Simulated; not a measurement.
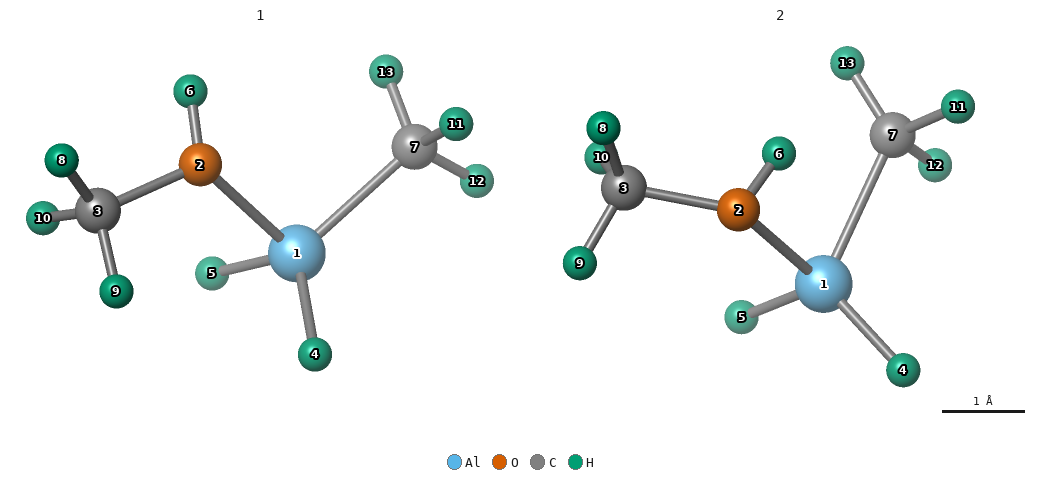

Two geometries of C2H9AlO (started from a transition state, displaced along its imaginary mode), drawn at one scale. One is the start of a relaxation, the other its converged end. A ball-and-stick model, seen at a tilt.

Method: RKS PBE0-D4/def2-TZVP. Set-up: force threshold 0.005 eV/Å; at most 200 steps.

Which of the two is the end point?

Answer. Structure 1 is the relaxed one. The largest move after the best rigid fit is that of H6, 1.15 Å. Largest moves by element: H 1.15 Å, O 0.66 Å, C 0.57 Å, Al 0.41 Å. Some distances before and after: Al1–O2 1.917 → 1.999 Å, Al1–C7 2.024 → 1.969 Å, C7–H12 1.068 → 1.096 Å, O2–H6 0.936 → 0.963 Å. Among the angles between lasting bonds that change: Al1–O2–H6 76.7° → 112.4°, Al1–C7–H12 89.1° → 110.4°, O2–Al1–C7 83.1° → 99.3°. Over 20 geometry steps the energy falls by 58.3 kJ/mol. The largest force component goes from 3.2 to 0.004 eV/Å.

A run of the PBE0-D4/def2-TZVP calculation behind this (13 atoms in its input) took 86 s of wall time on 4 threads of Arm Neoverse N1. The command was `dft run in.yaml --threads 4 --pin off --events-out ev --progress --plain --max-ram 9574MiB`. The host was shared with other jobs. The program was a development build.
